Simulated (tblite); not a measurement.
# BN2H3Cl: geometry relaxation

BN2H3Cl, multiplicity 2, computed with GFN2-xTB geometry optimisation, gas phase (tblite 0.8.0).

It belongs to a series of runs on one base structure; here: H removed from N.

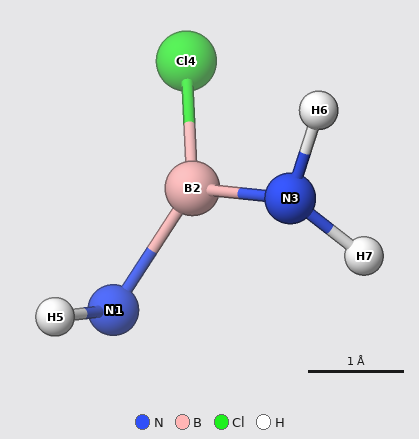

Figure 1. The input geometry (ball-and-stick view, seen at a tilt; atoms are numbered from 1 in the order of the input).

### Results in brief

| quantity | value |
| --- | --- |
| outcome | converged |
| total energy | −357.6493 eV |
| hardware | 1 CPU thread, shared host |
| peak memory | 0.18 GiB |

### Input file
```
{"job": {"kind": "relax", "xc": "GFN2-xTB", "basis": "xTB"}, "charge": 0, "multiplicity": 2}
N      1.544900    -0.376800     0.458500
B      0.282000     0.380800    -0.012800
N     -0.952400    -0.464900    -0.144200
Cl     0.299800     2.222000     0.008500
H      1.808200    -0.974000    -0.350600
H     -1.678000    -0.049600    -0.774100
H     -1.301200    -0.732700     0.787500
```

The first line tells a small driver script what to run in tblite; the rest is the geometry in Å.

Command:
```bash
OMP_NUM_THREADS=1 python <driver script> task.json out
```

### Log
```
step      E/eV     max force
  0    -356.23152    3.868
  1    -356.63104    2.792
  2    -356.66618    6.107
  3    -356.91350    1.327
  4    -356.95278    0.593
  5    -356.99834    0.973
  6    -357.02569    1.058
  7    -357.08126    0.898
  8    -357.11691    0.801
  9    -357.16363    0.622
 10    -357.19030    0.582
 11    -357.21379    0.421
 12    -357.22643    0.697
 13    -357.24129    0.924
 14    -357.26121    0.723
 15    -357.31211    0.976
 16    -357.31364    1.081
 17    -357.34784    0.457
 18    -357.35221    1.429
 19    -357.38302    0.498
 20    -357.39964    0.286
 21    -357.42002    0.523
 22    -357.42520    0.231
 23    -357.42814    0.206
 24    -357.43992    0.326
 25    -357.44279    0.179
 26    -357.44383    0.137
 27    -357.44517    0.126
 28    -357.44704    0.165
 29    -357.44863    0.113
 30    -357.44949    0.122
 31    -357.44997    0.121
 32    -357.45064    0.123
 33    -357.45178    0.156
 34    -357.45326    0.174
 35    -357.45467    0.127
 36    -357.45572    0.076
 37    -357.45621    0.087
 38    -357.45644    0.062
 39    -357.45654    0.051
 40    -357.45663    0.034
 41    -357.45674    0.047
 42    -357.45700    0.083
 43    -357.45761    0.155
 44    -357.45859    0.264
 45    -357.46002    0.325
 46    -357.46302    0.335
 47    -357.46684    0.173
 48    -357.46165    1.071
 49    -357.47344    0.174
 50    -357.47979    0.189
 51    -357.45447    1.227
 52    -357.49011    1.079
 53    -357.48362    1.763
 54    -357.54092    1.170
 55    -357.55429    0.505
 56    -357.58192    1.239
 57    -357.57921    1.291
 58    -357.60923    0.772
 59    -357.62270    0.880
 60    -357.63095    0.337
 61    -357.63506    0.203
 62    -357.63817    0.115
 63    -357.63984    0.125
 64    -357.64129    0.093
 65    -357.64330    0.135
 66    -357.64568    0.128
 67    -357.64750    0.103
 68    -357.64821    0.087
 69    -357.64855    0.072
 70    -357.64893    0.049
 71    -357.64923    0.017
 72    -357.64931    0.011
 73    -357.64932    0.007
```

### Trajectory as extended XYZ (Å, eV, eV/Å), 14 of the 74 frames kept, from step=0 to step=73
```
7
Properties=species:S:1:pos:R:3:forces:R:3 step=0 energy=-356.23152
N     1.5449   -0.3768    0.4585   -2.6640   1.4600  -2.3950
B     0.2820    0.3808   -0.0128    1.3990  -1.6410   1.6130
N    -0.9524   -0.4649   -0.1442    0.5260   1.8940  -0.1450
Cl    0.2998    2.2220    0.0085   -0.0650  -1.5360  -0.2560
H     1.8082   -0.9740   -0.3506    0.0820   0.3320   1.0830
H    -1.6780   -0.0496   -0.7741    0.6480  -0.5030   1.1500
H    -1.3012   -0.7327    0.7875    0.0750  -0.0060  -1.0500
7
Properties=species:S:1:pos:R:3:forces:R:3 step=6 energy=-357.02569
N     1.4634   -0.2749    0.3100    0.9230  -0.4250  -0.2950
B     0.2926    0.3469    0.0671   -0.3160   0.1360  -0.2260
N    -0.9376   -0.3580   -0.1181   -0.2520  -0.1200   0.1040
Cl    0.2973    2.0968   -0.0140   -0.0070   0.4120  -0.0790
H     1.8593   -1.0013   -0.2665    0.0490   0.0840   0.5040
H    -1.6663   -0.0288   -0.7183   -0.2470   0.3800  -0.0590
H    -1.3053   -0.7758    0.7127   -0.1500  -0.4670   0.0500
7
Properties=species:S:1:pos:R:3:forces:R:3 step=11 energy=-357.21379
N     1.5385   -0.1948    0.1282   -0.1810  -0.3340   0.0890
B     0.2897    0.3068    0.0512   -0.0750   0.2980  -0.2040
N    -1.0112   -0.2903   -0.0406    0.1490  -0.1110   0.1250
Cl    0.2905    2.1219   -0.0739   -0.0260  -0.1490  -0.0850
H     1.9708   -1.0784   -0.0699   -0.0730   0.1820   0.1040
H    -1.7185    0.1259   -0.6288    0.0450   0.0270   0.3520
H    -1.3566   -0.9863    0.6066    0.1610   0.0850  -0.3800
7
Properties=species:S:1:pos:R:3:forces:R:3 step=17 energy=-357.34784
N     1.4956   -0.2432    0.0357   -0.0570   0.1000  -0.0080
B     0.2819    0.3424   -0.0298    0.0830  -0.3550   0.2750
N    -1.0103   -0.2491    0.0322   -0.1140   0.0650  -0.0900
Cl    0.2750    2.1156   -0.1717    0.0460   0.0070  -0.1400
H     2.0236   -1.0823    0.1224   -0.1040   0.0160   0.0290
H    -1.7565    0.2718   -0.3910   -0.2400   0.0580   0.1190
H    -1.3060   -1.1503    0.3751    0.3860   0.1100  -0.1840
7
Properties=species:S:1:pos:R:3:forces:R:3 step=22 energy=-357.42520
N     1.4684   -0.2795   -0.0019    0.0640   0.0490  -0.0540
B     0.2701    0.3285   -0.0286    0.0040   0.0760   0.0010
N    -1.0262   -0.2221    0.0427    0.1100   0.0660   0.0140
Cl    0.2795    2.0988   -0.2609    0.1280   0.0490  -0.0270
H     2.0224   -1.0699    0.2315   -0.0360  -0.0070   0.0590
H    -1.8169    0.3470   -0.2043   -0.1130  -0.1830   0.0840
H    -1.1940   -1.1979    0.1944   -0.1560  -0.0500  -0.0760
7
Properties=species:S:1:pos:R:3:forces:R:3 step=28 energy=-357.44704
N     1.4721   -0.2765   -0.0426    0.0520  -0.0380  -0.0630
B     0.2727    0.3415   -0.0440   -0.1570  -0.0510  -0.0050
N    -1.0216   -0.2239    0.0566    0.0640   0.0700  -0.0040
Cl    0.3339    2.1080   -0.3056    0.0050  -0.0550   0.0420
H     1.9922   -1.0517    0.3051   -0.0650   0.0670   0.0270
H    -1.8565    0.3208   -0.0781    0.0490   0.0250  -0.0210
H    -1.1895   -1.2133    0.0816    0.0520  -0.0180   0.0240
7
Properties=species:S:1:pos:R:3:forces:R:3 step=34 energy=-357.45326
N     1.4789   -0.2756   -0.1032   -0.0120  -0.1360   0.0060
B     0.2677    0.3294   -0.0496    0.1010   0.0840  -0.0500
N    -1.0195   -0.2244    0.0592   -0.0980  -0.1410   0.0270
Cl    0.3425    2.0943   -0.2778   -0.0030   0.0690   0.0150
H     1.9656   -1.0294    0.3336   -0.0010   0.0620   0.0070
H    -1.8477    0.3273   -0.0879    0.0170  -0.0420   0.0060
H    -1.1842   -1.2167    0.0988   -0.0040   0.1040  -0.0120
7
Properties=species:S:1:pos:R:3:forces:R:3 step=39 energy=-357.45654
N     1.4676   -0.3016   -0.1329   -0.0290   0.0290  -0.0310
B     0.2707    0.3353   -0.0655    0.0040  -0.0180   0.0160
N    -1.0149   -0.2242    0.0597    0.0010   0.0180   0.0140
Cl    0.3463    2.1031   -0.2713    0.0170  -0.0120   0.0020
H     1.9562   -1.0150    0.3618    0.0440  -0.0080   0.0190
H    -1.8488    0.3224   -0.0635   -0.0290   0.0080  -0.0150
H    -1.1738   -1.2151    0.0845   -0.0100  -0.0160  -0.0050
7
Properties=species:S:1:pos:R:3:forces:R:3 step=45 energy=-357.46002
N     1.4447   -0.3253   -0.1611    0.1310  -0.2410   0.1740
B     0.2569    0.3131   -0.0448    0.0630   0.0510  -0.0240
N    -1.0383   -0.2147    0.0857   -0.0860  -0.1320  -0.0380
Cl    0.3805    2.0847   -0.2502    0.0190   0.0190   0.0020
H     2.0169   -0.9673    0.3566   -0.1340   0.2430  -0.1520
H    -1.8661    0.3240   -0.1085    0.0560  -0.0200   0.0430
H    -1.1914   -1.2095    0.0952   -0.0490   0.0800  -0.0060
7
Properties=species:S:1:pos:R:3:forces:R:3 step=51 energy=-357.45447
N     1.3847   -0.3866   -0.1652    0.9000  -0.6530   0.5190
B     0.2333    0.2858   -0.0154   -0.1900   0.0990   0.0030
N    -1.0813   -0.2023    0.1219   -0.0180  -0.1670  -0.1840
Cl    0.4511    2.0618   -0.2339   -0.0110  -0.0480   0.0230
H     2.1318   -0.8735    0.3327   -0.7520   0.6080  -0.5130
H    -1.8985    0.3220   -0.1531    0.1650  -0.0360   0.1130
H    -1.2178   -1.2023    0.0859   -0.0950   0.1980   0.0390
7
Properties=species:S:1:pos:R:3:forces:R:3 step=56 energy=-357.58192
N     1.2705   -0.5938   -0.0084    1.1610  -0.2750   0.3340
B     0.2133    0.2398    0.0052   -0.1520   0.0530  -0.1440
N    -1.1188   -0.2031    0.0383   -0.1890   0.0840  -0.1280
Cl    0.5862    1.9902   -0.1750   -0.0640  -0.0840   0.0370
H     2.2754   -0.5824    0.1712   -0.9440   0.1820  -0.2290
H    -1.9376    0.3469   -0.1839    0.2960  -0.1300   0.1640
H    -1.2858   -1.1927    0.1256   -0.1080   0.1700  -0.0340
7
Properties=species:S:1:pos:R:3:forces:R:3 step=62 energy=-357.63817
N     1.2745   -0.6362    0.1027    0.0540  -0.0090  -0.0080
B     0.2181    0.2050   -0.0271    0.0060  -0.0510   0.0060
N    -1.1172   -0.2197   -0.0485   -0.0500  -0.0020   0.0890
Cl    0.6169    1.9485   -0.1713   -0.0810  -0.0570  -0.0180
H     2.2610   -0.4775    0.1134    0.0420   0.0310   0.0090
H    -1.9247    0.3748   -0.1104    0.0800   0.0100  -0.0110
H    -1.3252   -1.1901    0.1143   -0.0520   0.0780  -0.0670
7
Properties=species:S:1:pos:R:3:forces:R:3 step=67 energy=-357.64750
N     1.3057   -0.6338    0.1126   -0.0670  -0.0490  -0.0310
B     0.2234    0.1679   -0.0281    0.0070   0.0540   0.0880
N    -1.1215   -0.2203   -0.0154    0.0090  -0.0680  -0.0170
Cl    0.5870    1.9219   -0.1803    0.0050   0.0160  -0.0310
H     2.2888   -0.4569    0.1076    0.0170   0.0330  -0.0010
H    -1.8971    0.4099   -0.1126    0.0460   0.0160   0.0020
H    -1.3829   -1.1837    0.0892   -0.0160  -0.0020  -0.0100
7
Properties=species:S:1:pos:R:3:forces:R:3 step=73 energy=-357.64932
N     1.3047   -0.6424    0.1016   -0.0010  -0.0010   0.0020
B     0.2241    0.1672   -0.0146    0.0040   0.0030  -0.0020
N    -1.1196   -0.2247   -0.0150   -0.0020  -0.0060   0.0030
Cl    0.5861    1.9195   -0.1860   -0.0010   0.0020   0.0000
H     2.2851   -0.4450    0.1127   -0.0010  -0.0010  -0.0010
H    -1.8865    0.4169   -0.1037    0.0010  -0.0010  -0.0010
H    -1.3904   -1.1866    0.0780   -0.0010   0.0040  -0.0010
```

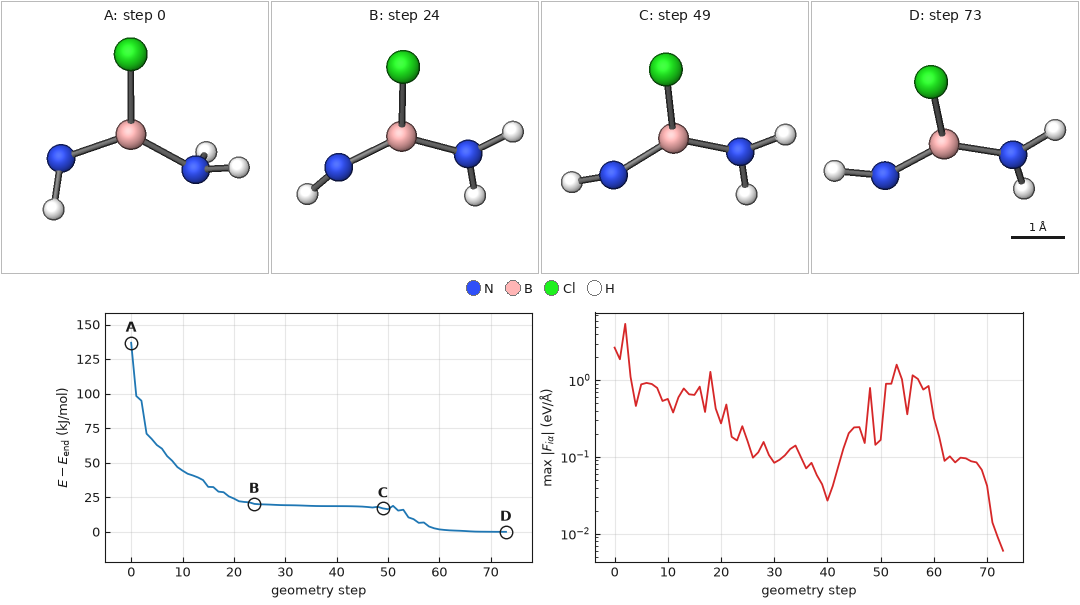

Figure 2. Frames of the relaxation (ball-and-stick view, seen at a tilt) above the curves, on which the letters mark them (steps are counted from 0).

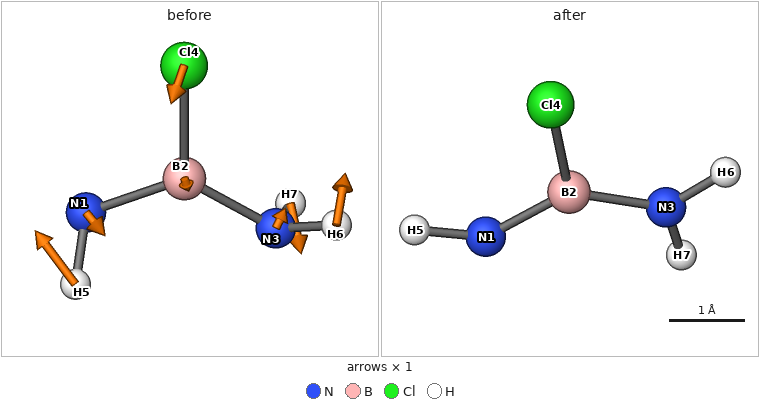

Figure 3. Before (left) and after (right) the relaxation, at one scale (ball-and-stick view, seen at a tilt). The orange arrows give the displacements, at true length. H5 moves most after the best rigid fit: 0.92 Å. Largest moves by element: H 0.92 Å, Cl 0.59 Å, N 0.43 Å, B 0.22 Å. Among the contacts that change: N1–B2 1.546 → 1.355 Å, B2–N3 1.502 → 1.400 Å, B2–Cl4 1.841 → 1.797 Å, N3–H6 1.047 → 1.004 Å. Among the angles that change: B2–N1–H5 104.5° → 131.7°, N1–B2–N3 115.0° → 126.7°, B2–N3–H7 110.2° → 121.8°. Over 73 geometry steps the energy falls by 136.8 kJ/mol. The largest force component goes from 2.7 to 0.006 eV/Å. (Atoms are counted from 1 in the order of the input.)

Time and hardware: the GFN2-xTB geometry optimisation behind this (7 atoms in its input) needed 0.28 s of wall time on one thread of AMD EPYC 7B13. The machine was shared with other jobs.
